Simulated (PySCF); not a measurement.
# C₆H₉N₃: a tour of settings

Which settings matter for C₆H₉N₃ (`Cc1n[nH]nc1C1CC1`)?

Programs: PySCF 2.14.0, with density-fitted response routines of our own. Each step states its level of theory. These are calculated values for one molecule, in the gas phase or a continuum, unless marked as measured. Atoms are numbered from 0 throughout.

## Step 1: Starting geometry

18 atoms, charge 0, multiplicity 1; geometry from: GFN2-xTB.

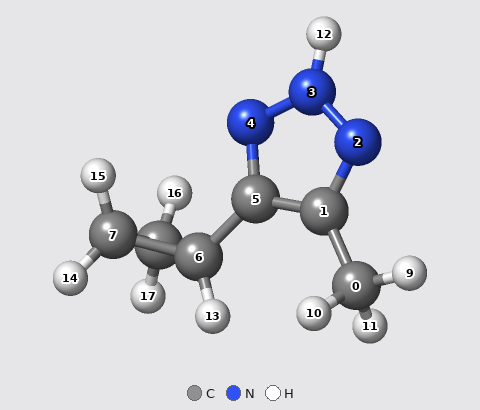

The starting geometry (carbon grey, nitrogen blue, hydrogen white), atoms numbered.

## Step 2: Nuclear shieldings: OPBE/pcSseg-1 in water

Job settings and geometry (Å):

```
{"job": {"kind": "nmr", "xc": "OPBE", "basis": "pcSseg-1", "solvent": "water", "pop": true, "grid": 3, "scf": {"damp": 0.3}}, "charge": 0, "multiplicity": 1}
C     -2.075348    -1.194115    -0.842417
C     -1.492679     0.096640    -0.400233
N     -2.182742     1.226779    -0.356904
N     -1.327878     2.126156     0.079830
N     -0.117304     1.674476     0.330082
C     -0.175197     0.380113     0.037160
C      0.958354    -0.536172     0.163415
C      2.346454    -0.035144    -0.140451
C      1.958344    -0.323750     1.269838
H     -3.114187    -1.043861    -1.121537
H     -1.526749    -1.583760    -1.699271
H     -2.023247    -1.929068    -0.039654
H     -1.581964     3.092257     0.212555
H      0.721682    -1.557061    -0.109622
H      3.027908    -0.705951    -0.641302
H      2.438386     0.998732    -0.433786
H      1.788445     0.516050     1.924968
H      2.368962    -1.196002     1.755673
```

Method: GIAO OPBE/pcSseg-1 NMR shielding, non-relativistic, IEF-PCM water.

Command:

```console
$ OMP_NUM_THREADS=1 python probes_run.py task.json out
```

This one command runs all jobs of the session in turn.

Log:

```text
damping 0.30 in the first 6 cycles
final grid: 214688 points
cycle   1  E = -397.9824520031  dE =  1.412e+00  |g| = 5.637e-01  |ddm| = 4.094e+00
cycle   2  E = -397.9963228999  dE = -1.387e-02  |g| = 5.521e-01  |ddm| = 1.094e+00
cycle   3  E = -397.9517959805  dE =  4.453e-02  |g| = 6.947e-01  |ddm| = 1.003e+00
cycle   4  E = -397.8438738077  dE =  1.079e-01  |g| = 9.827e-01  |ddm| = 1.322e+00
cycle   5  E = -397.6282615985  dE =  2.156e-01  |g| = 1.332e+00  |ddm| = 1.832e+00
cycle   6  E = -395.7881183385  dE =  1.840e+00  |g| = 3.126e+00  |ddm| = 3.383e+00
cycle   7  E = -381.3190016950  dE =  1.447e+01  |g| = 7.740e+00  |ddm| = 1.918e+01
cycle   8  E = -397.4516200597  dE = -1.613e+01  |g| = 1.600e+00  |ddm| = 1.847e+01
cycle   9  E = -397.7833525399  dE = -3.317e-01  |g| = 1.187e+00  |ddm| = 1.799e+00
cycle  10  E = -398.0660168699  dE = -2.827e-01  |g| = 1.091e-01  |ddm| = 9.240e-01
cycle  11  E = -398.0681480530  dE = -2.131e-03  |g| = 5.814e-02  |ddm| = 1.412e-01
cycle  12  E = -398.0688969101  dE = -7.489e-04  |g| = 1.559e-02  |ddm| = 6.157e-02
cycle  13  E = -398.0689266964  dE = -2.979e-05  |g| = 1.072e-02  |ddm| = 2.262e-02
cycle  14  E = -398.0689524207  dE = -2.572e-05  |g| = 1.879e-03  |ddm| = 1.005e-02
cycle  15  E = -398.0689531497  dE = -7.289e-07  |g| = 5.924e-04  |ddm| = 2.230e-03
cycle  16  E = -398.0689532262  dE = -7.655e-08  |g| = 1.986e-04  |ddm| = 6.008e-04
cycle  17  E = -398.0689532351  dE = -8.877e-09  |g| = 5.663e-05  |ddm| = 2.287e-04
cycle  18  E = -398.0689532358  dE = -6.762e-10  |g| = 1.695e-05  |ddm| = 6.071e-05
converged SCF energy = -398.0689532358

GIAO shielding tensors (ppm)
atom      isotropic    diamagn.    paramagn.     s11        s22        s33       span
  0 C      175.232     247.398     -72.166    162.713    172.936    190.047     27.334
  1 C       49.089     254.748    -205.659    -16.598     38.161    125.704    142.301
  2 N      -56.344     332.546    -388.891   -238.786    -90.296    160.050    398.836
  3 N       25.980     324.236    -298.256    -75.217     61.734     91.425    166.642
  4 N      -48.695     328.588    -377.283   -243.103    -81.032    178.049    421.152
  5 C       42.566     249.465    -206.899    -12.594     16.139    124.152    136.747
  6 C      177.558     243.669     -66.111    147.902    167.646    217.127     69.225
  7 C      173.105     253.645     -80.540    141.176    174.306    203.833     62.657
  8 C      173.338     253.719     -80.381    141.818    174.303    203.892     62.074
  9 H       28.997      26.291       2.706     23.856     27.678     35.457     11.601
 10 H       29.047      28.912       0.134     24.303     28.026     34.812     10.509
 11 H       29.051      28.838       0.213     24.351     27.916     34.887     10.536
 12 H       20.795      32.339     -11.544     14.517     22.170     25.697     11.179
 13 H       29.478      32.520      -3.042     21.289     28.830     38.317     17.028
 14 H       30.401      30.169       0.233     24.582     26.379     40.243     15.661
 15 H       30.770      31.695      -0.925     24.734     29.036     38.539     13.805
 16 H       30.738      31.701      -0.963     24.668     29.001     38.544     13.876
 17 H       30.398      30.160       0.238     24.569     26.383     40.241     15.672
```

Wall time 49 s (1 thread of Arm Neoverse V1, shared host); peak memory 0.88 GiB.

The references, computed at this level on geometries of the same kind, shield at (ppm): 1H TMS 31.64, 13C TMS 188.4. Their shielding less the atom's gives the shift. The references are single molecules in the same continuum. Atoms listed in one row are averaged.

| atoms | environment | σ (ppm) | δ (ppm) |
| --- | --- | --- | --- |
| C5 | substituted aromatic carbon next to a ring nitrogen | 42.6 | 145.9 |
| C1 | substituted aromatic carbon next to a ring nitrogen | 49.1 | 139.3 |
| C7, C8 | three-membered-ring carbon | 173.2 | 15.2 |
| C0 | methyl carbon on an aromatic ring | 175.2 | 13.2 |
| C6 | three-membered-ring carbon | 177.6 | 10.9 |
| H12 | hydrogen on a pyrrole-type ring nitrogen | 20.79 | 10.85 |
| H9, H10, H11 | hydrogen on a methyl carbon on an aromatic ring | 29.03 | 2.61 |
| H13 | hydrogen on a three-membered-ring carbon | 29.48 | 2.17 |
| H14, H17 | hydrogen on a three-membered-ring carbon | 30.40 | 1.24 |
| H15, H16 | hydrogen on a three-membered-ring carbon | 30.75 | 0.89 |
| N2 | pyridine-type nitrogen of an azole | -56.3 | – |
| N4 | pyridine-type nitrogen of an azole | -48.7 | – |
| N3 | pyrrole-type ring nitrogen | 26.0 | – |

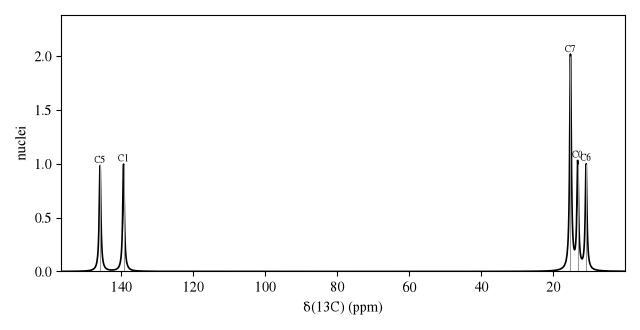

13C lines at the computed shifts, without couplings. Lines are broadened to a width of 0.54 ppm (Lorentzian).

The run also stored atomic charges by several schemes (e):

| atoms | Mulliken | IAO | Hirshfeld | ESP fit |
| --- | --- | --- | --- | --- |
| C0 | -0.16 | -0.46 | -0.11 | -0.52 |
| C1 | 0.02 | 0.05 | 0.01 | 0.43 |
| N2 | -0.35 | -0.27 | -0.17 | -0.65 |
| N3 | 0.05 | 0.00 | 0.04 | 0.34 |
| N4 | -0.38 | -0.27 | -0.15 | -0.54 |
| C5 | 0.20 | 0.04 | 0.01 | 0.24 |
| C6 | -0.34 | -0.16 | -0.04 | -0.31 |
| C7, C8 | -0.16 | -0.30 | -0.08 | -0.29 |

Hirshfeld charges:

C0 -0.11; C1 0.01; N2 -0.17; N3 0.04; N4 -0.15; C5 0.01; C6 -0.04; C7 -0.08; C8 -0.08; H9 0.05; H10 0.05; H11 0.05; H12 0.18; H13 0.06; H14 0.05; H15 0.04; H16 0.04; H17 0.05

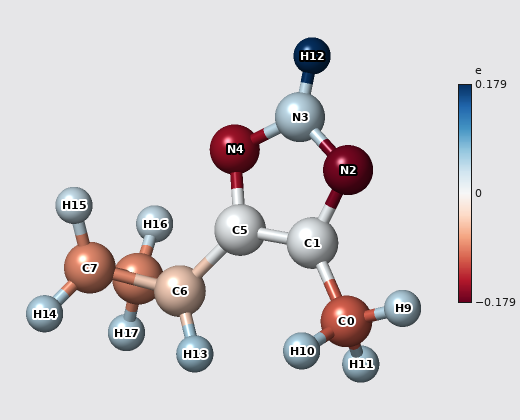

Hirshfeld charges, as colours on the atoms.

Mayer bond orders: C0–C1 1.09, C1–N2 1.42, N2–N3 1.25, N3–N4 1.25, N4–C5 1.40, C5–C6 0.94, C6–C7 0.94, C7–C8 0.98, C5–C1 1.26, C8–C6 0.94.

Ring of atoms C1, N2, N3, N4, C5: NICS(0) -12.6, NICS(1) -12.5, NICS(1)zz -30.7 ppm (means of both faces).

Ring of atoms C6, C7, C8: NICS(0) -43.0, NICS(1) -6.9, NICS(1)zz -22.3 ppm (means of both faces). The ring holds saturated atoms, so no π current runs round it: these values come from its σ bonds, any local π bonds and neighbouring rings, and say nothing of aromaticity.

In rings of three or four atoms NICS is ruled by the nearby σ bonds, so it says little on aromaticity.

## Step 3: Spin-spin couplings: revPBE/6-311G**

Same as in step 2 but for these lines:

```diff
@@ -1,2 +1,2 @@
-{"job": {"kind": "nmr", "xc": "OPBE", "basis": "pcSseg-1", "solvent": "water", "pop": true, "grid": 3, "scf": {"damp": 0.3}}, "charge": 0, "multiplicity": 1}
+{"job": {"kind": "j", "xc": "revPBE", "basis": "6-311G**"}, "charge": 0, "multiplicity": 1}
 C     -2.075348    -1.194115    -0.842417
```

Level: revPBE/6-311G** indirect spin-spin coupling, non-relativistic, gas phase.

Log:

```text
coarse grid: 15288 points
cycle   1  E = -398.1683793337  dE =  1.447e+00  |g| = 6.404e-01  |ddm| = 3.708e+00
cycle   2  E = -397.9111592841  dE =  2.572e-01  |g| = 1.217e+00  |ddm| = 1.736e+00
cycle   3  E = -398.2543732579  dE = -3.432e-01  |g| = 3.090e-01  |ddm| = 1.201e+00
cycle   4  E = -398.2747472583  dE = -2.037e-02  |g| = 9.211e-02  |ddm| = 3.173e-01
cycle   5  E = -398.2764692089  dE = -1.722e-03  |g| = 3.347e-02  |ddm| = 8.785e-02
cycle   6  E = -398.2766943243  dE = -2.251e-04  |g| = 1.264e-02  |ddm| = 3.741e-02
cycle   7  E = -398.2767185532  dE = -2.423e-05  |g| = 7.068e-03  |ddm| = 1.438e-02
cycle   8  E = -398.2767296413  dE = -1.109e-05  |g| = 1.064e-03  |ddm| = 6.412e-03
cycle   9  E = -398.2767298405  dE = -1.992e-07  |g| = 3.972e-04  |ddm| = 1.121e-03
final grid: 148576 points
cycle  10  E = -398.2482214034  dE = -9.530e-05  |g| = 1.203e-02  |ddm| = 6.354e-02
cycle  11  E = -398.2481890193  dE =  3.238e-05  |g| = 1.647e-02  |ddm| = 2.651e-02
cycle  12  E = -398.2482551788  dE = -6.616e-05  |g| = 1.900e-03  |ddm| = 1.527e-02
cycle  13  E = -398.2482558965  dE = -7.177e-07  |g| = 8.611e-04  |ddm| = 2.404e-03
cycle  14  E = -398.2482560416  dE = -1.451e-07  |g| = 4.128e-04  |ddm| = 9.467e-04
cycle  15  E = -398.2482560803  dE = -3.865e-08  |g| = 7.706e-05  |ddm| = 3.741e-04
cycle  16  E = -398.2482560814  dE = -1.076e-09  |g| = 3.491e-05  |ddm| = 7.758e-05
cycle  17  E = -398.2482560816  dE = -2.361e-10  |g| = 1.034e-05  |ddm| = 3.048e-05
converged SCF energy = -398.2482560816

Indirect spin-spin couplings (Hz)
  i      j    bonds     total        FC       PSO       DSO        SD
  0 C    9 H    1    115.830   114.049     1.058     0.722         -
  0 C   10 H    1    113.466   111.533     1.197     0.736         -
  0 C   11 H    1    113.467   111.533     1.198     0.736         -
  0 C   12 H    4      0.274     0.394     0.360    -0.479         -
  0 C   13 H    4      0.212     0.143    -0.229     0.297         -
  1 C    9 H    2     -6.807    -6.698    -0.150     0.041         -
  1 C   10 H    2     -5.464    -5.467    -0.070     0.072         -
  1 C   11 H    2     -5.511    -5.517    -0.065     0.071         -
  1 C   12 H    3      7.495     7.790     0.527    -0.822         -
  1 C   13 H    3      1.685     1.842    -0.396     0.239         -
  2 N    9 H    3     -2.116    -2.293     0.271    -0.094         -
  2 N   10 H    3     -1.806    -1.917    -0.009     0.119         -
  2 N   11 H    3     -1.696    -1.807    -0.006     0.116         -
  2 N   12 H    2    -10.925   -11.790     0.606     0.259         -
  3 N    9 H    4      0.392     0.339    -0.076     0.129         -
  3 N   12 H    1   -107.869  -106.209    -1.145    -0.514         -
  4 N   10 H    4      0.211     0.154    -0.063     0.121         -
  4 N   11 H    4      0.214     0.156    -0.063     0.121         -
  4 N   12 H    2    -11.305   -12.134     0.579     0.250         -
  4 N   13 H    3     -2.944    -3.066    -0.049     0.171         -
  5 C    9 H    3      5.275     5.315     0.303    -0.343         -
  5 C   10 H    3      0.914     1.025    -0.200     0.090         -
  5 C   11 H    3      0.887     0.995    -0.191     0.083         -
  5 C   12 H    3      7.374     7.674     0.497    -0.797         -
  5 C   13 H    2      1.603     1.839    -0.352     0.116         -
  5 C   14 H    3      2.433     2.494     0.212    -0.273         -
  5 C   15 H    3      4.744     4.792    -0.289     0.241         -
  5 C   16 H    3      4.741     4.795    -0.292     0.239         -
  5 C   17 H    3      2.422     2.483     0.212    -0.273         -
  6 C   10 H    4     -0.154    -0.184    -0.163     0.193         -
  6 C   11 H    4     -0.177    -0.204    -0.156     0.184         -
  6 C   12 H    4      0.244     0.368     0.317    -0.441         -
  6 C   13 H    1    142.360   140.501     0.655     1.205         -
  6 C   14 H    2     -1.396    -1.449     0.270    -0.216         -
  6 C   15 H    2     -2.216    -2.322     0.280    -0.174         -
  6 C   16 H    2     -2.241    -2.346     0.278    -0.173         -
  6 C   17 H    2     -1.386    -1.438     0.270    -0.217         -
  7 C   10 H    5      0.275     0.299     0.006    -0.030         -
  7 C   11 H    5      0.178     0.219     0.106    -0.147         -
  7 C   12 H    5     -0.196    -0.170     0.243    -0.269         -
  7 C   13 H    2     -1.109    -1.156     0.295    -0.247         -
  7 C   14 H    1    142.640   140.940     0.839     0.862         -
  7 C   15 H    1    148.143   146.611     0.614     0.918         -
  7 C   16 H    2     -1.666    -1.633     0.262    -0.294         -
  7 C   17 H    2     -2.180    -2.138     0.304    -0.347         -
  8 C   10 H    5      0.159     0.201     0.104    -0.146         -
  8 C   11 H    5      0.273     0.298     0.013    -0.037         -
  8 C   12 H    5     -0.188    -0.163     0.243    -0.269         -
  8 C   13 H    2     -1.145    -1.191     0.292    -0.246         -
  8 C   14 H    2     -2.186    -2.144     0.305    -0.347         -
  8 C   15 H    2     -1.653    -1.621     0.263    -0.294         -
  8 C   16 H    1    148.094   146.562     0.614     0.919         -
  8 C   17 H    1    142.716   141.014     0.840     0.862         -
  9 H   10 H    2    -12.124   -11.944     2.350    -2.530         -
  9 H   11 H    2    -12.185   -12.007     2.349    -2.528         -
  9 H   13 H    5     -0.170    -0.058     0.725    -0.837         -
 10 H   11 H    2    -13.527   -13.405     2.285    -2.407         -
 10 H   12 H    5     -0.563    -0.271     1.363    -1.655         -
 10 H   13 H    5      0.265    -0.004    -1.432     1.702         -
 10 H   16 H    6     -0.163    -0.022     0.702    -0.844         -
 11 H   12 H    5     -0.587    -0.297     1.359    -1.650         -
 11 H   13 H    5      0.257    -0.005    -1.401     1.663         -
 11 H   15 H    6     -0.166    -0.024     0.704    -0.846         -
 12 H   13 H    5      0.313     0.642     1.455    -1.783         -
 12 H   14 H    6     -0.175     0.018     1.009    -1.202         -
 12 H   17 H    6     -0.177     0.016     1.007    -1.200         -
 13 H   14 H    3      7.393     7.393     0.099    -0.099         -
 13 H   15 H    3      3.964     4.332     2.185    -2.553         -
 13 H   16 H    3      3.974     4.342     2.183    -2.551         -
 13 H   17 H    3      7.407     7.407     0.099    -0.099         -
 14 H   15 H    2     -4.877    -4.686     2.678    -2.869         -
 14 H   16 H    3      5.303     5.722     2.311    -2.730         -
 14 H   17 H    3      8.109     8.176     0.371    -0.439         -
 15 H   16 H    3      8.475     8.479     0.082    -0.086         -
 15 H   17 H    3      5.301     5.720     2.310    -2.729         -
 16 H   17 H    2     -4.893    -4.701     2.677    -2.868         -
```

Run time: 51 s. Hardware: 1 thread of Arm Neoverse V1, shared host; peak memory 0.9 GiB.

The basis is not made for couplings: without tight functions at the nuclei these values are rough.

Couplings of 1 Hz or more over one to four bonds, nine at most for each number, with means over like pairs (isotopes 13C, 1H, 15N):

| pair | bonds | J (Hz) | Fermi contact (Hz) | dihedral (°) |
| --- | --- | --- | --- | --- |
| C7–H15 | 1 | 148.1 | 146.6 | – |
| C7–H14 | 1 | 142.7 | 141.0 | – |
| C6–H13 | 1 | 142.4 | 140.5 | – |
| C0–H9 | 1 | 114.3 | 112.4 | – |
| N3–H12 | 1 | -107.9 | -106.2 | – |
| H9–H10 | 2 | -12.6 | -12.5 | – |
| N4–H12 | 2 | -11.3 | -12.1 | – |
| N2–H12 | 2 | -10.9 | -11.8 | – |
| C1–H9 | 2 | -5.9 | -5.9 | – |
| H14–H15 | 2 | -4.9 | -4.7 | – |
| C6–H15 | 2 | -2.2 | -2.3 | – |
| C7–H17 | 2 | -2.2 | -2.1 | – |
| C7–H16 | 2 | -1.7 | -1.6 | – |
| C5–H13 | 2 | 1.6 | 1.8 | – |
| H15–H16 | 3 | 8.5 | 8.5 | 0 |
| H14–H17 | 3 | 8.1 | 8.2 | 0 |
| C1–H12 | 3 | 7.5 | 7.8 | 180 |
| H13–H14 | 3 | 7.4 | 7.4 | 2 |
| C5–H12 | 3 | 7.4 | 7.7 | -180 |
| H14–H16 | 3 | 5.3 | 5.7 | 146 |
| C5–H15 | 3 | 4.7 | 4.8 | 1 |
| H13–H15 | 3 | 4.0 | 4.3 | 145 |
| N4–H13 | 3 | -2.9 | -3.1 | 179 |

The spin-dipole term was not solved, so all couplings lack that part.

The response was solved for the nuclei of H alone, so couplings that need other nuclei can be missing.

Quadrupole couplings from the field gradients of the same density:

| atom | isotope | eQq/h (MHz) | η |
| --- | --- | --- | --- |
| N2 | 14N | -4.681 | 0.51 |
| N4 | 14N | -4.560 | 0.59 |
| N3 | 14N | -4.015 | 0.40 |

Shifts (OPBE/pcSseg-1, unscaled) and these couplings together give the proton spectrum at 400 MHz below.

1H NMR δ 10.85 (br s, 1H), 2.61 (s, 3H), 2.17 (tt, J = 7.4, 4.0 Hz, 1H), 1.24 (m, 2H), 0.89 (m, 2H).

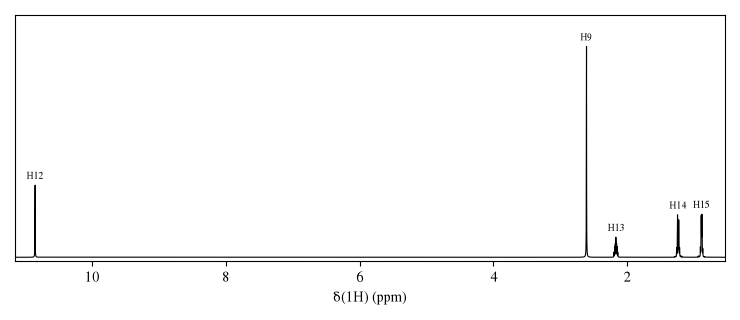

Simulated proton spectrum at 400 MHz, by exact diagonalisation of each spin system; lines 1.2 Hz wide, exchangeable protons uncoupled.

[end of part 1 of 3]
